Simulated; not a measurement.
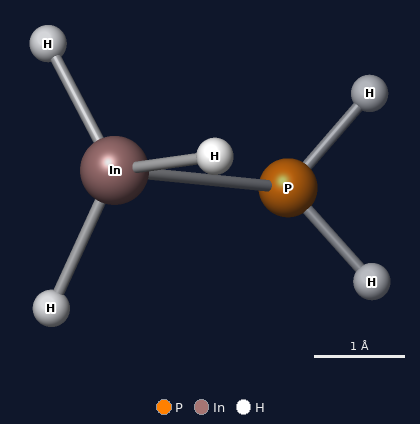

The input geometry (ball-and-stick view, seen at a tilt). Sticks mark near contacts.

# Run report: InPH₅, geometry relaxation

- system: InPH₅, multiplicity 2
- method: r2SCAN/def2-SVP, UKS, core potentials def2-SVP

Figures and captions count atoms from 1; the log counts them from 0 in places.

## Input
```yaml
crystal:
  periodic: [false, false, false]
  atoms:
    - {symbol: P, position_ang: [-0.593300, 0.062600, -1.026600]}
    - {symbol: In, position_ang: [0.822000, -0.099900, 1.362800]}
    - {symbol: H, position_ang: [-0.318900, -0.855700, -2.062100]}
    - {symbol: H, position_ang: [-0.526800, 1.240500, -1.800800]}
    - {symbol: H, position_ang: [0.023300, 1.240800, 2.111900]}
    - {symbol: H, position_ang: [2.376100, 0.140700, 0.638900]}
    - {symbol: H, position_ang: [0.307400, -1.708800, 1.741800]}
basis:
  gaussian:
    orbitals: def2-SVP
magnetization:
  spin_polarized: true
  initial_magnetization: 1
relax: {}
hamiltonian:
  xc: r2scan
```

Run on 1 thread of Arm Neoverse V2, 24 GiB of memory available, shared host.

Launched with:
```bash
dft run job.yaml --threads 1 --pin off --max-ram 3480MiB --events-out events.jsonl --progress --plain --runs-dir runs
```

## Output
```
The last accepted step is kept in runs//last_step.txt (removed where the run ends without a failure and the disk answers)
Functional definition: r2SCAN
  name "r2SCAN"
  parameter k0 = 0.174
  parameter k1 = 0.065
  parameter a1 = 4.9479
  exchange = r2scan_x(k0 = k0, k1 = k1, a1 = a1)
  correlation = r2scan_c
813 factors; their error is unknown
mean field evaluation 1: about -14538.9509 eV, gradient 1.0e1 eV
mean field evaluation 2: about -14539.1171 eV, gradient 8.2e0 eV
mean field evaluation 4: about -14539.8198 eV, gradient 6.5e-1 eV
mean field evaluation 8: about -14539.8149 eV, gradient 2.6e-2 eV
mean field evaluation 16: about -14539.8149 eV, gradient 3.5e-5 eV
mean field -14539.81492679 eV, -534.3283431190 hartree, gradient 3.5e-5 eV, S^2 0.757507; 2 other end points of the search recorded, 0 dependent functions left out
the calculation of the forces begins
reference -14539.81494562 eV, -534.3283438110 hartree; 21, 20 occupied and 48, 49 virtual orbitals, 813 factors
relax step   1: F+E_penalty+E_count = -14539.81492679 eV  Δ(F+E_penalty+E_count) = +0.000e0 eV  max|allowed force component| = 4.256e-1 eV/Å  Δτ_max = 0.0000 Å  (55 SCF iters, accepted)
these checks for a lower state are left out or cut short: starts, cluster_reference, orbital_swaps, neighbouring_geometries, increment
813 factors; their error is unknown
mean field evaluation 32: about -14539.8435 eV, gradient 1.3e-5 eV
mean field -14539.84351554 eV, -534.3293937363 hartree, gradient 1.3e-5 eV, S^2 0.757875; 0 other end points of the search recorded, 0 dependent functions left out
[... from here on the field's lines of each further geometry are left out, up to the last ...]
relax step   2: F+E_penalty+E_count = -14539.84351554 eV  Δ(F+E_penalty+E_count) = -2.859e-2 eV  max|allowed force component| = 1.228e-1 eV/Å  Δτ_max = 0.1708 Å  (32 SCF iters, accepted)
relax step   3: F+E_penalty+E_count = -14539.85000400 eV  Δ(F+E_penalty+E_count) = -6.488e-3 eV  max|allowed force component| = 4.087e-2 eV/Å  Δτ_max = 0.0337 Å  (32 SCF iters, accepted)
relax step   4: F+E_penalty+E_count = -14539.85383937 eV  Δ(F+E_penalty+E_count) = -3.835e-3 eV  max|allowed force component| = 4.999e-2 eV/Å  Δτ_max = 0.0681 Å  (33 SCF iters, accepted)
relax step   5: F+E_penalty+E_count = -14539.85507187 eV  Δ(F+E_penalty+E_count) = -1.233e-3 eV  max|allowed force component| = 4.105e-2 eV/Å  Δτ_max = 0.0166 Å  (31 SCF iters, accepted)
relax step   6: F+E_penalty+E_count = -14539.85850614 eV  Δ(F+E_penalty+E_count) = -3.434e-3 eV  max|allowed force component| = 5.777e-1 eV/Å  Δτ_max = 0.1951 Å  (34 SCF iters, accepted)
relax step   7: F+E_penalty+E_count = -14539.86512516 eV  Δ(F+E_penalty+E_count) = -6.619e-3 eV  max|allowed force component| = 2.224e-1 eV/Å  Δτ_max = 0.1286 Å  (32 SCF iters, accepted)
relax step   8: F+E_penalty+E_count = -14539.87664767 eV  Δ(F+E_penalty+E_count) = -1.152e-2 eV  max|allowed force component| = 7.501e-2 eV/Å  Δτ_max = 0.0656 Å  (33 SCF iters, accepted)
relax step   9: F+E_penalty+E_count = -14539.88213262 eV  Δ(F+E_penalty+E_count) = -5.485e-3 eV  max|allowed force component| = 1.310e-1 eV/Å  Δτ_max = 0.1520 Å  (32 SCF iters, accepted)
relax step  10: F+E_penalty+E_count = -14539.87912223 eV  Δ(F+E_penalty+E_count) = +3.010e-3 eV  max|allowed force component| = 9.211e-2 eV/Å  Δτ_max = 0.0468 Å  (33 SCF iters, rejected (line search))
relax step  11: F+E_penalty+E_count = -14539.88341495 eV  Δ(F+E_penalty+E_count) = -1.282e-3 eV  max|allowed force component| = 2.171e-2 eV/Å  Δτ_max = 0.0228 Å  (32 SCF iters, accepted)
relax step  12: F+E_penalty+E_count = -14539.88345115 eV  Δ(F+E_penalty+E_count) = -3.621e-5 eV  max|allowed force component| = 1.081e-2 eV/Å  Δτ_max = 0.0085 Å  (35 SCF iters, accepted)
the calculation of the forces begins
reference -14539.88351746 eV, -534.3308637795 hartree; 21, 20 occupied and 48, 49 virtual orbitals, 813 factors
relax step  13: F+E_penalty+E_count = -14539.88349930 eV  Δ(F+E_penalty+E_count) = -4.815e-5 eV  max|allowed force component| = 6.423e-4 eV/Å  Δτ_max = 0.0029 Å  (28 SCF iters, accepted)
813 factors; their error is unknown
mean field evaluation 128: about -14539.8835 eV, gradient 2.2e-5 eV
```

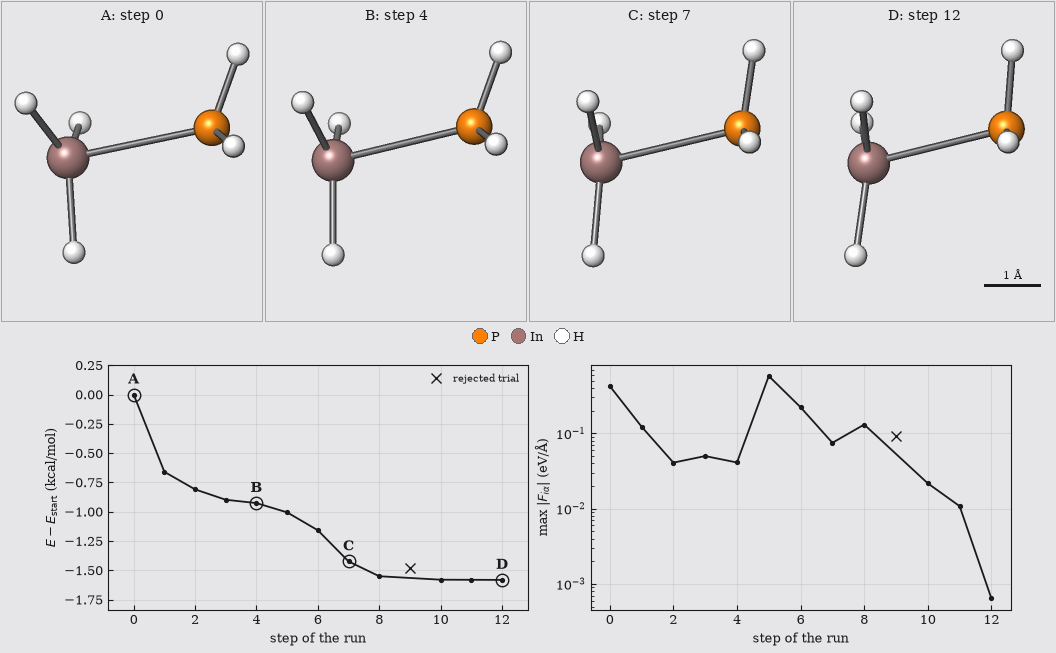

Frames of the relaxation (ball-and-stick view, seen at a tilt) above the curves, on which the letters mark them (the first geometry is step 0 here and step 1 in the log).

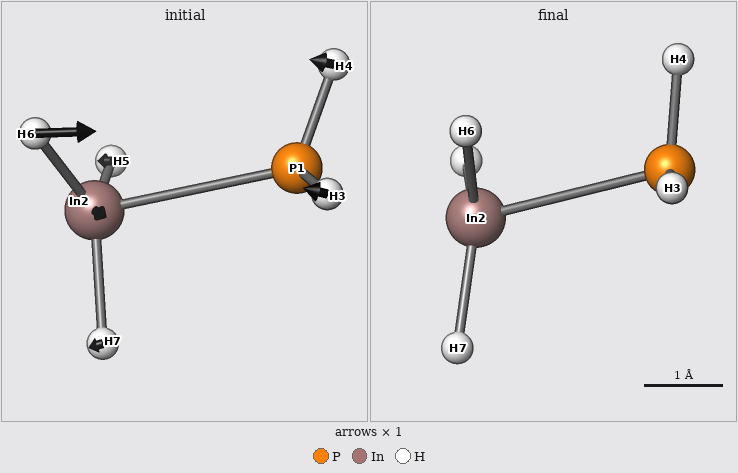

Before (left) and after (right) the relaxation, at one scale (ball-and-stick view, seen at a tilt). The black arrows give the displacements, at true length. H6 moves most after the best rigid fit: 0.79 Å. Largest moves by element: H 0.79 Å, In 0.22 Å, P 0.06 Å. Among the contacts that change: P1–In2 2.782 → 2.724 Å, In2–H6 1.731 → 1.788 Å, P1–H3 1.411 → 1.424 Å, In2–H5 1.731 → 1.722 Å. Among the angles that change: P1–In2–H6 95.1° → 70.1°, In2–P1–H3 119.6° → 108.5°, P1–In2–H5 95.3° → 106.1°. Over 12 geometry steps the energy falls by 1.58 kcal/mol. Largest force component: 0.43 eV/Å at the start, 0.00064 eV/Å at the end. The line search rejected the trial step at point 9 (counted from 0) and went back. (Atoms are counted from 1 in the order of the input.)

```
mean field -14539.88349930 eV, -534.3308631122 hartree, gradient 2.1e-5 eV, S^2 0.758091; 1 other end points of the search recorded, 0 dependent functions left out
the calculation of the forces begins
reference -14539.88351746 eV, -534.3308637795 hartree; 21, 20 occupied and 48, 49 virtual orbitals, 813 factors
Total energy: -14539.88351746 eV, -534.3308637795 hartree
Atom 0 at    -0.651414     0.057112    -1.031027 Å, force    -0.000492    -0.000062     0.000322 eV/Å
Atom 1 at     0.609402    -0.122259     1.377388 Å, force    -0.000244    -0.000062     0.000557 eV/Å
Atom 2 at    -0.015792    -0.833710    -1.942222 Å, force     0.000231    -0.000326    -0.000642 eV/Å
Atom 3 at    -0.217934     1.247560    -1.681246 Å, force     0.000169     0.000484    -0.000562 eV/Å
Atom 4 at     0.131354     1.270521     2.270045 Å, force     0.000234    -0.000224     0.000153 eV/Å
Atom 5 at     1.809255     0.156368     0.081738 Å, force    -0.000095     0.000003    -0.000017 eV/Å
Atom 6 at     0.424929    -1.755392     1.891225 Å, force     0.000196     0.000187     0.000189 eV/Å
Dipole moment:    -0.055317     0.041977    -0.377858 e Å
```

## Trajectory as extended XYZ (Å, eV, eV/Å), 13 frames, from step=1 to step=13
```
7
Properties=species:S:1:pos:R:3:forces:R:3 step=1 energy=-14539.81493
P    -0.5933    0.0626   -1.0266    0.0893  -0.0428   0.4256
In    0.8220   -0.0999    1.3628   -0.2248  -0.0529   0.2477
H    -0.3189   -0.8557   -2.0621    0.0162  -0.1200  -0.2912
H    -0.5268    1.2405   -1.8008   -0.0137   0.1857  -0.2501
H     0.0233    1.2408    2.1119    0.0279   0.0338   0.0277
H     2.3761    0.1407    0.6389    0.0699   0.0288  -0.1785
H     0.3074   -1.7088    1.7418    0.0351  -0.0325   0.0187
7
Properties=species:S:1:pos:R:3:forces:R:3 step=2 energy=-14539.84352
P    -0.5028    0.0755   -1.0623   -0.0778  -0.0104   0.0181
In    0.7754   -0.1151    1.4509    0.0832   0.0229  -0.1228
H    -0.3191   -0.8360   -2.1393    0.0420  -0.0556   0.0259
H    -0.5241    1.2402   -1.8793    0.0313   0.0555   0.0389
H     0.0583    1.2606    2.2271    0.0216  -0.0659  -0.0340
H     2.2537    0.1437    0.5198   -0.1080  -0.0210   0.0894
H     0.3485   -1.7487    1.8490    0.0078   0.0745  -0.0154
7
Properties=species:S:1:pos:R:3:forces:R:3 step=3 energy=-14539.85000
P    -0.5256    0.0714   -1.0459   -0.0324  -0.0085   0.0409
In    0.7829   -0.1112    1.4237   -0.0247  -0.0007  -0.0151
H    -0.3097   -0.8453   -2.1121    0.0245  -0.0213  -0.0135
H    -0.5161    1.2444   -1.8506    0.0200   0.0283  -0.0072
H     0.0498    1.2531    2.1954    0.0117  -0.0103   0.0021
H     2.2704    0.1436    0.5350   -0.0089   0.0007  -0.0122
H     0.3381   -1.7357    1.8204    0.0098   0.0116   0.0050
7
Properties=species:S:1:pos:R:3:forces:R:3 step=4 energy=-14539.85384
P    -0.5420    0.0687   -1.0388   -0.0491  -0.0117   0.0500
In    0.7658   -0.1118    1.4142   -0.0346  -0.0036   0.0072
H    -0.2772   -0.8441   -2.0965    0.0297  -0.0241  -0.0236
H    -0.4828    1.2458   -1.8344    0.0243   0.0350  -0.0165
H     0.0554    1.2505    2.2061    0.0076   0.0068   0.0056
H     2.2268    0.1459    0.4829    0.0132   0.0047  -0.0269
H     0.3439   -1.7348    1.8323    0.0089  -0.0070   0.0042
7
Properties=species:S:1:pos:R:3:forces:R:3 step=5 energy=-14539.85507
P    -0.5486    0.0676   -1.0352   -0.0411  -0.0053   0.0081
In    0.7606   -0.1119    1.4112   -0.0324  -0.0044   0.0115
H    -0.2676   -0.8454   -2.0905    0.0232  -0.0001  -0.0030
H    -0.4732    1.2475   -1.8279    0.0230   0.0055  -0.0023
H     0.0566    1.2518    2.2062    0.0085   0.0045   0.0074
H     2.2165    0.1466    0.4699    0.0093   0.0044  -0.0280
H     0.3454   -1.7359    1.8322    0.0095  -0.0046   0.0063
7
Properties=species:S:1:pos:R:3:forces:R:3 step=6 energy=-14539.85851
P    -0.6176    0.0576   -1.0111    0.2046   0.0986  -0.5777
In    0.7029   -0.1146    1.3885    0.0273  -0.0055   0.0404
H    -0.1637   -0.8487   -2.0402   -0.1204   0.2403   0.3054
H    -0.3689    1.2582   -1.7752   -0.0666  -0.3327   0.2378
H     0.0769    1.2606    2.2297    0.0227  -0.0285  -0.0073
H     2.0919    0.1537    0.3200   -0.0852  -0.0087   0.0021
H     0.3684   -1.7465    1.8542    0.0176   0.0365  -0.0007
7
Properties=species:S:1:pos:R:3:forces:R:3 step=7 energy=-14539.86513
P    -0.6311    0.0566   -1.0135    0.1250   0.0377  -0.1839
In    0.7119   -0.1173    1.4168   -0.1072   0.0163  -0.2224
H    -0.1162   -0.8416   -2.0042   -0.0542   0.1160   0.1175
H    -0.3201    1.2515   -1.7411   -0.0290  -0.1520   0.0855
H     0.0751    1.2633    2.2287    0.0553   0.0094   0.0642
H     2.0030    0.1567    0.2271   -0.0480  -0.0145   0.0782
H     0.3672   -1.7491    1.8522    0.0580  -0.0129   0.0609
7
Properties=species:S:1:pos:R:3:forces:R:3 step=8 energy=-14539.87665
P    -0.6421    0.0586   -1.0365    0.0750   0.0122  -0.0385
In    0.6724   -0.1191    1.4004   -0.0709   0.0024  -0.0684
H    -0.0906   -0.8346   -2.0047   -0.0199   0.0455   0.0596
H    -0.2936    1.2498   -1.7429   -0.0095  -0.0619   0.0463
H     0.1036    1.2605    2.2641    0.0128   0.0028   0.0087
H     1.9445    0.1546    0.1975   -0.0008   0.0019  -0.0158
H     0.3956   -1.7496    1.8879    0.0132  -0.0031   0.0081
7
Properties=species:S:1:pos:R:3:forces:R:3 step=9 energy=-14539.88213
P    -0.6509    0.0569   -1.0292    0.0547   0.0212  -0.1310
In    0.6204   -0.1206    1.3724   -0.0398  -0.0170   0.1102
H    -0.0269   -0.8298   -1.9578   -0.0352   0.0154   0.0640
H    -0.2287    1.2456   -1.6971   -0.0299  -0.0364   0.0569
H     0.1260    1.2640    2.2793    0.0187  -0.0318  -0.0427
H     1.8312    0.1565    0.0962    0.0202   0.0051  -0.0246
H     0.4188   -1.7524    1.9021    0.0113   0.0434  -0.0330
7
Properties=species:S:1:pos:R:3:forces:R:3 step=10 energy=-14539.87912 accepted=F
P    -0.6742    0.0551   -1.0316    0.0921   0.0006   0.0583
In    0.5938   -0.1237    1.3762    0.0347   0.0092  -0.0412
H    -0.0058   -0.8362   -1.9183   -0.0188   0.0066  -0.0331
H    -0.2084    1.2461   -1.6575   -0.0174  -0.0009  -0.0342
H     0.1373    1.2918    2.2436   -0.0196  -0.0394   0.0336
H     1.8130    0.1553    0.0927   -0.0450  -0.0013  -0.0248
H     0.4341   -1.7681    1.8608   -0.0260   0.0253   0.0415
7
Properties=species:S:1:pos:R:3:forces:R:3 step=11 energy=-14539.88342
P    -0.6482    0.0575   -1.0323   -0.0132  -0.0028   0.0093
In    0.6101   -0.1227    1.3812    0.0076   0.0034  -0.0217
H    -0.0191   -0.8337   -1.9476    0.0059   0.0000   0.0023
H    -0.2215    1.2483   -1.6863    0.0061   0.0010   0.0021
H     0.1320    1.2707    2.2719   -0.0035   0.0029   0.0023
H     1.8109    0.1559    0.0858   -0.0001  -0.0005   0.0044
H     0.4256   -1.7559    1.8932   -0.0028  -0.0039   0.0014
7
Properties=species:S:1:pos:R:3:forces:R:3 step=12 energy=-14539.88345
P    -0.6522    0.0569   -1.0299    0.0012   0.0001   0.0004
In    0.6110   -0.1219    1.3759   -0.0108  -0.0021   0.0083
H    -0.0155   -0.8343   -1.9399   -0.0006   0.0015  -0.0048
H    -0.2177    1.2476   -1.6788   -0.0004  -0.0004  -0.0051
H     0.1302    1.2698    2.2675    0.0007   0.0069   0.0061
H     1.8103    0.1564    0.0820    0.0078   0.0019  -0.0091
H     0.4236   -1.7543    1.8890    0.0021  -0.0079   0.0042
7
Properties=species:S:1:pos:R:3:forces:R:3 step=13 energy=-14539.88350
P    -0.6514    0.0571   -1.0310   -0.0005  -0.0001   0.0003
In    0.6094   -0.1223    1.3774   -0.0002  -0.0001   0.0006
H    -0.0158   -0.8337   -1.9422    0.0002  -0.0003  -0.0006
H    -0.2179    1.2476   -1.6812    0.0002   0.0005  -0.0006
H     0.1314    1.2705    2.2700    0.0002  -0.0002   0.0002
H     1.8093    0.1564    0.0817   -0.0001   0.0000   0.0000
H     0.4249   -1.7554    1.8912    0.0002   0.0002   0.0002
```

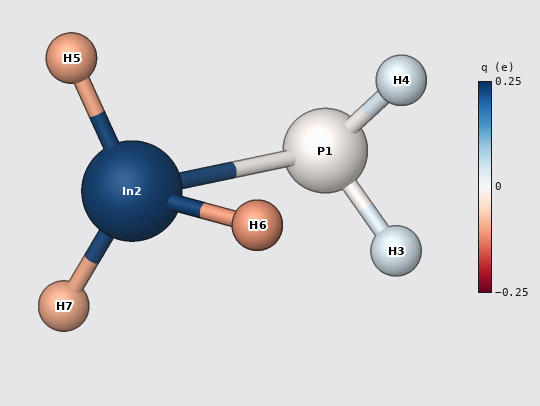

Mulliken charges, as the colour of each atom (ball-and-stick view, seen at a tilt; atoms are numbered from 1 in the order of the input). By element: P −0.01, In +0.24 and H −0.11 to +0.04 e.

## Key numbers

```tsv
quantity	value
outcome	converged
total energy	−534.330864 hartree
basis functions	69
largest force	0.001 eV/Å
⟨S²⟩	0.758
SCF solution under orbital rotations	stable
dipole moment	1.85 D
wall time	87 s
peak memory	0.19 GiB
```
